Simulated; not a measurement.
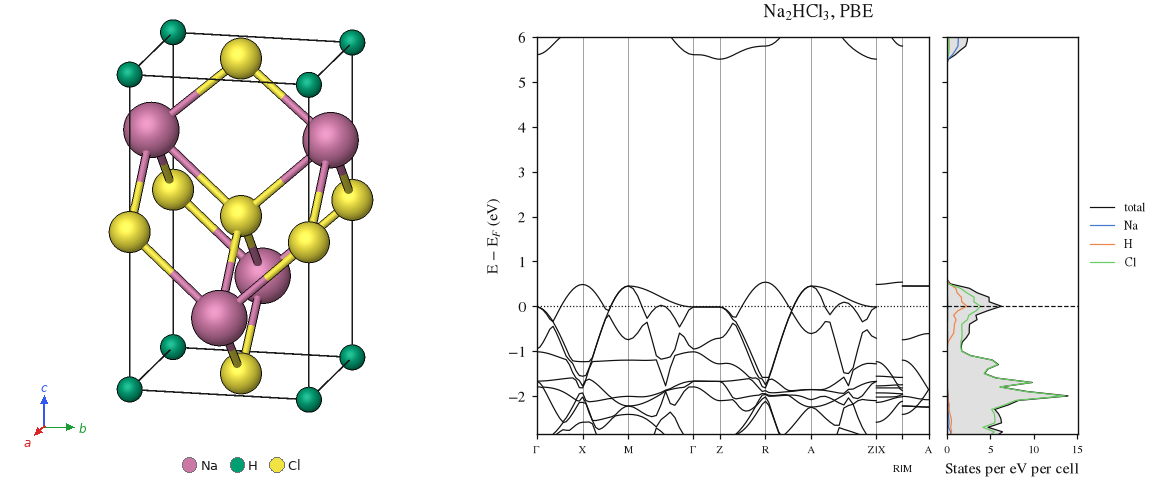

Describe the figure.

Band structure and density of states of Na₂HCl₃, space group P-4m2 (No. 115), 6 atoms in the cell, beside the structure. Method: DFT PBE, scalar-relativistic, plane waves, PAW, no spin polarisation, 10×10×6 k mesh, 420 eV cutoff. Energies are counted from the Fermi level. The partial curves are projected on Löwdin-orthogonalised atomic shells.

A metal: 2 bands cross the Fermi level along this path. The last band that the electron count would fill rises to 0.45 eV above the Fermi level at M, leaving holes there, and the next band dips to 0.34 eV below it between Γ and X, holding electrons: an overlap of 0.79 eV. At R the nearest levels lie 1.59 eV below and 0.54 eV above the Fermi level. The density of states at the Fermi level is about 4.8 per eV and cell (mean within 0.25 eV), or 0.8 per atom.

The structure is an invented one, so it need not be a known or stable phase.

The PBE single point behind this (6 atoms in its input) took 3.4 min (wall time) on one thread of Intel Xeon at 2.7 GHz, with a peak memory of 0.7 GiB. The host was shared, so the time is rough. The program was a development build.
